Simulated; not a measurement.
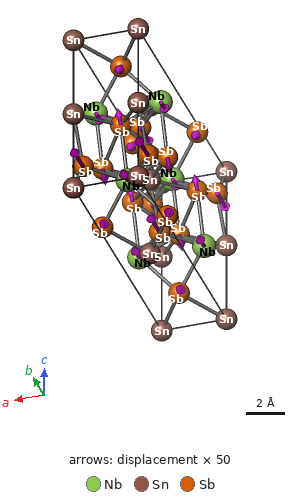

This is a relaxation of a crystal of NbSnSb3 (built on the NaFeF3-63 type type). The starting structure is drawn; purple arrows show the displacements (the part carried along by the change of the cell is left out), magnified 50 times.

A ball-and-stick model of the conventional cell (2 times the calculation's cell), seen from a free direction. Lengths and directions refer to the drawn axes.

The calculation used an electronic-structure code, DFT, r2SCAN+rVV10, plane waves, PAW. Set-up: plane-wave cutoff 500 eV; k-point mesh 6 × 6 × 4; occupations fermi dirac; smearing width 0.03 eV; no spin polarisation; cell and atoms relaxed; force threshold 0.01 eV/Å; at most 120 steps.

### What did the optimiser do to the structure, and how much energy did it gain?

The largest moves relative to the cell, 0.038 Å, are those of Sb atoms. By element the largest moves are Sb 0.038 Å, Nb 0.022 Å. Sn stays in place. Cell: a 3.651 → 3.690 Å (+1.1 %), b 15.087 → 15.009 Å (−0.5 %), c 9.343 → 9.411 Å (+0.7 %). Volume +1.3 %. Among the contacts that change: Sb–Sb 3.163 → 3.192 Å, Nb–Sb 3.030 → 3.057 Å, Nb–Sb 2.899 → 2.922 Å, Nb–Sb 2.760 → 2.777 Å. The space group stays Cmcm (No. 63). After 3 accepted moves (5 points after the start) the energy has fallen by 3.3 meV per atom. Largest force component: 0.21 eV/Å at the start, 0.0026 eV/Å at the end. The pressure goes from 1.29 to 0.01 GPa. The line search rejected the trial step at point 1 of the run, counted from 0. At 1 point the geometry stayed and the basis and grid were re-selected for the new cell (energy shift of less than 0.05 meV per atom at most each time).

The r2SCAN+rVV10 relaxation behind this (10 atoms in its input) needed 3.1 min of wall time on 4 threads of Arm Neoverse V1, with a peak memory of 2 GiB. Launch command: `dft run input.yaml --threads 4 --pin off --max-ram 4608MiB --backend cpu --events-out ev --progress --plain --runs-dir out`. The host was shared, so the time is rough. The program was a development build.
